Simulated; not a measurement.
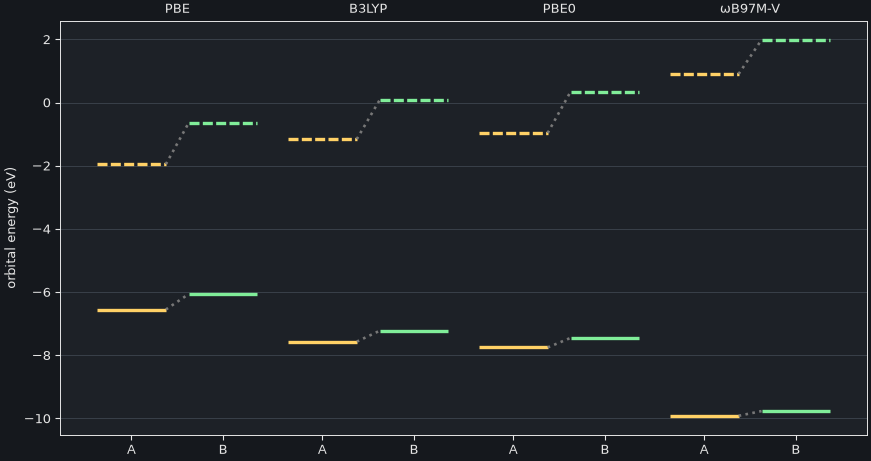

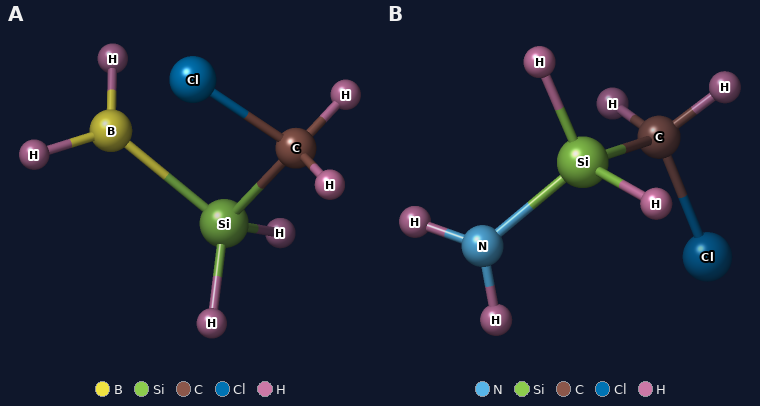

One change: A, CH₆BClSi (SMILES B[SiH2]CCl), becomes B, CH₆ClNSi (SMILES N[SiH2]CCl). BH₂ on Si is replaced by NH₂. HOMO (solid) and LUMO (dashed) computed in def2-TZVPP at PBE0-D4/def2-TZVP geometries, both minima by their frequencies, gas phase. Empty levels above zero depend strongly on the basis.

Q: What does the change do to HOMO and LUMO?

A: PBE: the HOMO rises by 0.49 eV, the LUMO rises by 1.31 eV, and the separation goes from 4.60 to 5.42 eV. B3LYP: the HOMO rises by 0.34 eV, the LUMO rises by 1.24 eV, and the separation goes from 6.41 to 7.31 eV. PBE0: the HOMO rises by 0.30 eV, the LUMO rises by 1.31 eV, and the separation goes from 6.79 to 7.79 eV. ωB97M-V: the HOMO rises by 0.15 eV, the LUMO rises by 1.08 eV, and the separation goes from 10.82 to 11.75 eV.

Q: Do the functionals agree on the effect?

A: They agree on the direction for both levels; the HOMO shift lies between 0.15 and 0.49 eV and the LUMO shift between 1.08 and 1.31 eV, while the separations themselves differ by up to 6.3 eV between functionals.

Note: one conformer of each flexible molecule.
